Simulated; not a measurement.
# Neighbours in PN, shell by shell

PN in the cubic space group Fm3̄m; a = 4.308 Å. The picture shows the structure after relaxing cell and atoms with PBEsol.

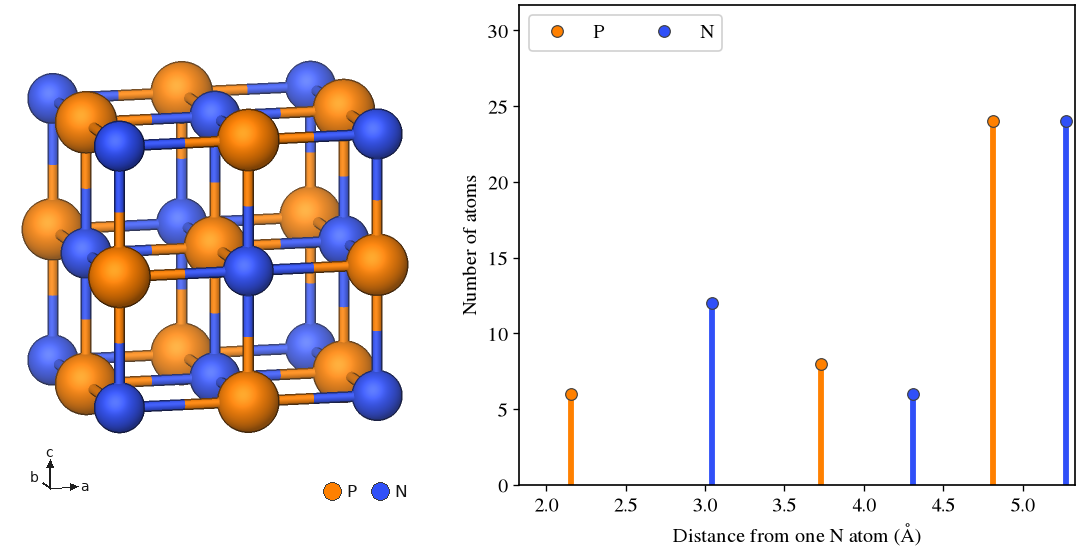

Counting outward from one N, the atoms come in shells: 6 P at 2.15 Å, 12 N at 3.05 Å, 8 P at 3.73 Å and 6 N at 4.31 Å. These are the distances at which a pair distribution function of the crystal peaks. The nearest other N atoms lie 3.05 Å away, 1.41 times as far as the first shell.

| distance (Å) | element | atoms |
| --- | --- | --- |
| 2.154 | P | 6 |
| 3.046 | N | 12 |
| 3.731 | P | 8 |
| 4.308 | N | 6 |
| 4.816 | P | 24 |
| 5.276 | N | 24 |

The structure was constructed for the calculation and doesn't come from an experiment.

Run time: 0.99 s on 8 threads of Arm Neoverse V2, shared host (cell relaxation, PBEsol, PN, 2 atoms, k-mesh 12×12×12, cutoff 420 eV).
